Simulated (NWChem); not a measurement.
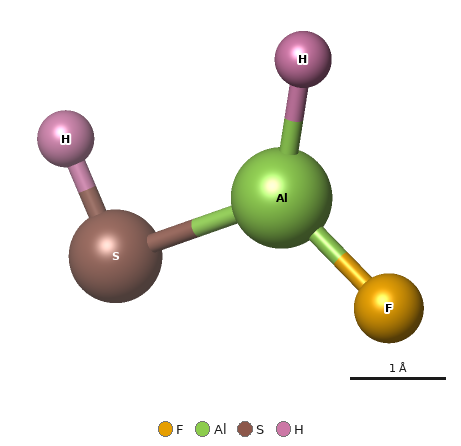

Figure 1. The input geometry (ball-and-stick view, seen at an oblique angle). Sticks mark near contacts.

Single-point calculation, with input and output: AlH₂SF

- system: AlH₂SF, SMILES [F][AlH][SH]
- method: HF/6-311+G**, RHF (NWChem 7.3.0)

### Input file
```
start nw
title "AlFH2S energy"
memory 2200 mb
charge 0
geometry noautosym nocenter noautoz
   F     -1.213480    -1.521060     0.885800
   Al    -0.523880    -0.294360     0.033100
   S      1.526120     0.197340     0.541800
   H     -1.351080     0.445140    -1.076900
   H      1.562320     1.172940    -0.383800
end
basis "ao basis" spherical bse
   * library 6-311+G**
end
scf
   singlet
   rhf
   thresh 1e-08
   maxiter 80
   noprint "final vectors analysis"
end
task scf energy
```

Machine: 1 thread of Intel Xeon @ 2.50GHz (Skylake/Cascade Lake), 16 GiB of memory available, shared host.

Launched with:
```bash
nwchem nw.nw > nw.out
```

### Log
```
Northwest Computational Chemistry Package (NWChem) 7.3.0
             --------------------------------------------------------

           Job information
           ---------------

    nwchem branch   = 7.3.0
    use scalapack   = T
    input           = nw.nw
    prefix          = nw.
    data base       = ./nw.db
    status          = startup
    nproc           =        1

           Memory information
           ------------------

    heap     =     72089594 doubles =      550.0 Mbytes
    stack    =     72089599 doubles =      550.0 Mbytes
    global   =    144179200 doubles =     1100.0 Mbytes (distinct from heap & stack)
    total    =    288358393 doubles =     2200.0 Mbytes
    verify   = yes
    hardfail = no

           Directory information
           ---------------------

  0 permanent = .
  0 scratch   = .

                                NWChem Input Module
                                -------------------

                                   AlFH2S energy
                                   -------------

 Scaling coordinates for geometry "geometry" by  1.889725989
 (inverse scale =  0.529177249)

                             Geometry "geometry" -> ""
                             -------------------------

 Output coordinates in angstroms (scale by  1.889725989 to convert to a.u.)

  No.       Tag          Charge          X              Y              Z
 ---- ---------------- ---------- -------------- -------------- --------------
    1 F                    9.0000    -1.21348000    -1.52106000     0.88580000
    2 Al                  13.0000    -0.52388000    -0.29436000     0.03310000
    3 S                   16.0000     1.52612000     0.19734000     0.54180000
    4 H                    1.0000    -1.35108000     0.44514000    -1.07690000
    5 H                    1.0000     1.56232000     1.17294000    -0.38380000

      Atomic Mass
      -----------

      F                 18.998400
      Al                26.981540
      S                 31.972070
      H                  1.007825

 Effective nuclear repulsion energy (a.u.)     130.7631714852

            Nuclear Dipole moment (a.u.)
            ----------------------------
        X                 Y               Z
 ---------------- ---------------- ----------------
    13.0341960336   -24.0764319027    29.4997565173

            XYZ format geometry
            -------------------
     5
 geometry
 F                    -1.21348000    -1.52106000     0.88580000
 Al                   -0.52388000    -0.29436000     0.03310000
 S                     1.52612000     0.19734000     0.54180000
 H                    -1.35108000     0.44514000    -1.07690000
 H                     1.56232000     1.17294000    -0.38380000

 ==============================================================================
                                internuclear distances
 ------------------------------------------------------------------------------
       center one      |      center two      | atomic units |  angstroms
 ------------------------------------------------------------------------------
    2 Al               |   1 F                |     3.10941  |     1.64543
    3 S                |   2 Al               |     4.09816  |     2.16865
    4 H                |   2 Al               |     2.96586  |     1.56946
    5 H                |   3 S                |     2.54225  |     1.34530
 ------------------------------------------------------------------------------
                         number of included internuclear distances:          4
 ==============================================================================

 ==============================================================================
                                 internuclear angles
 ------------------------------------------------------------------------------
        center 1       |       center 2       |       center 3       |  degrees
 ------------------------------------------------------------------------------
    1 F                |   2 Al               |   3 S                |   116.34
    1 F                |   2 Al               |   4 H                |   119.79
    3 S                |   2 Al               |   4 H                |   123.87
    2 Al               |   3 S                |   5 H                |    91.63
 ------------------------------------------------------------------------------
                            number of included internuclear angles:          4
 ==============================================================================

 Summary of "ao basis" -> "" (spherical)
 ------------------------------------------------------------------------------
       Tag                 Description            Shells   Functions and Types
 ---------------- ------------------------------  ------  ---------------------
 *                         6-311+G**                  on all atoms

                      Basis "ao basis" -> "ao basis" (spherical)
                      -----
  [basis functions not shown]

 Summary of "ao basis" -> "ao basis" (spherical)
 ------------------------------------------------------------------------------
       Tag                 Description            Shells   Functions and Types
 ---------------- ------------------------------  ------  ---------------------
 F                         6-311+G**                10       22   5s4p1d
 Al                        6-311+G**                14       30   7s6p1d
 S                         6-311+G**                14       30   7s6p1d
 H                         6-311+G**                 4        6   3s1p

                                 NWChem SCF Module
                                 -----------------

                                   AlFH2S energy

  ao basis        = "ao basis"
  functions       =    94
  atoms           =     5
  closed shells   =    20
  open shells     =     0
  charge          =   0.00
  wavefunction    = RHF
  input vectors   = atomic
  output vectors  = ./nw.movecs
  use symmetry    = F
  symmetry adapt  = F

 Summary of "ao basis" -> "ao basis" (spherical)
 ------------------------------------------------------------------------------
       Tag                 Description            Shells   Functions and Types
 ---------------- ------------------------------  ------  ---------------------
 F                         6-311+G**                10       22   5s4p1d
 Al                        6-311+G**                14       30   7s6p1d
 S                         6-311+G**                14       30   7s6p1d
 H                         6-311+G**                 4        6   3s1p

 Forming initial guess at       0.0s

      Superposition of Atomic Density Guess
      -------------------------------------

 Sum of atomic energies:        -739.76224348

      Non-variational initial energy
      ------------------------------

 Total energy =    -740.155532
 1-e energy   =   -1286.252281
 2-e energy   =     415.333577
 HOMO         =      -0.348584
 LUMO         =      -0.000391

 Starting SCF solution at       0.5s

 ----------------------------------------------
         Quadratically convergent ROHF

 Convergence threshold     :          1.000E-08
 Maximum no. of iterations :           80
 Final Fock-matrix accuracy:          1.000E-10
 ----------------------------------------------

              iter       energy          gnorm     gmax       time
             ----- ------------------- --------- --------- --------
                 1     -740.1431534489  1.03D+00  3.10D-01      1.3
                 2     -740.2036883309  2.97D-01  8.43D-02      2.8
                 3     -740.2110838784  1.98D-02  5.37D-03      4.8
                 4     -740.2111329227  1.18D-04  3.86D-05      8.1
                 5     -740.2111329250  1.40D-08  3.47D-09     13.9
                 6     -740.2111329250  3.78D-10  9.51D-11     16.6

       Final RHF  results
       ------------------

         Total SCF energy =   -740.211132924951
      One-electron energy =  -1288.447076475499
      Two-electron energy =    417.472772065392
 Nuclear repulsion energy =    130.763171485156

        Time for solution =     16.1s

             Final eigenvalues
             -----------------

              1
    1  -91.9608
    2  -58.5269
    3  -26.2630
    4   -8.9650
    5   -6.6471
    6   -6.6462
    7   -6.6449
    8   -4.9371
    9   -3.2532
   10   -3.2531
   11   -3.2510
   12   -1.5507
   13   -0.9713
   14   -0.6879
   15   -0.6373
   16   -0.6320
   17   -0.5566
   18   -0.5275
   19   -0.4402
   20   -0.3989
   21    0.0374
   22    0.0455
   23    0.0587
   24    0.0609
   25    0.0906
   26    0.1061
   27    0.1119
   28    0.1237
   29    0.1301
   30    0.1433

 center of mass
 --------------
 x =   0.27924527 y =  -0.68293682 z =   0.79334917

 moments of inertia (a.u.)
 ------------------
         179.356023425440        -194.150590848169          -5.170831954213
        -194.150590848169         442.609617408039          40.160423058636
          -5.170831954213          40.160423058636         539.511977998959

  Mulliken analysis of the total density
  --------------------------------------

    Atom       Charge   Shell Charges
 -----------   ------   -------------------------------------------------------
    1 F    9     9.43   1.08  0.92  1.14  1.06  2.43  0.95  1.95 -0.13  0.03  0.00
    2 Al  13    12.17   0.79  1.18  0.99  1.01  0.66  0.19  2.11  3.82  0.52  0.57  0.05  0.10 -0.08  0.25
    3 S   16    16.25   0.77  1.19  0.95  1.04  1.04  0.90  1.85  4.06  0.97  2.72  0.91 -0.06 -0.14  0.04
    4 H    1     1.21   0.23  0.61  0.37  0.01
    5 H    1     0.95   0.23  0.57  0.12  0.04

       Multipole analysis of the density wrt the origin
       ------------------------------------------------

     L   x y z        total         open         nuclear
     -   - - -        -----         ----         -------
     0   0 0 0     -0.000000      0.000000     40.000000

     1   1 0 0     -0.051240      0.000000     13.034196
     1   0 1 0      0.664855      0.000000    -24.076432
     1   0 0 1     -0.666414      0.000000     29.499757

     2   2 0 0    -26.966830      0.000000    208.377294
     2   1 1 0     -1.311757      0.000000     88.085388
     2   1 0 1     -1.171331      0.000000     14.946539
     2   0 2 0    -24.647194      0.000000     86.227134
     2   0 1 1      2.028965      0.000000    -40.966187
     2   0 0 2    -24.406392      0.000000     46.708770

 Task  times  cpu:       16.6s     wall:       16.6s
 Total times  cpu:       16.6s     wall:       16.6s
```

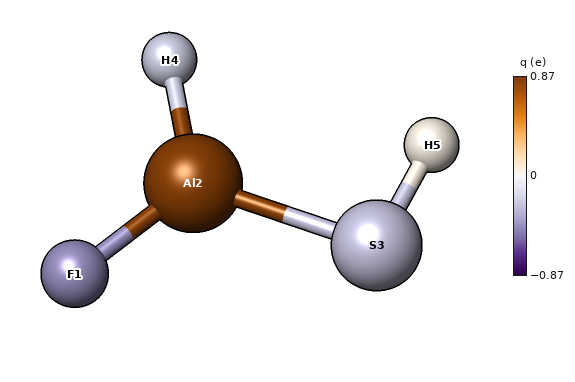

Figure 2. Mulliken charges, as the colour of each atom (ball-and-stick view, seen at a tilt; atoms are numbered from 1 in the order of the input). By element: F −0.43, Al +0.83, S −0.25 and H −0.21 to +0.05 e.

### Key numbers

- outcome: converged
- total energy: −740.211133 hartree
- basis functions: 94
- dipole moment: 2.40 D
- wall time: 17 s
- peak memory: 0.099 GiB
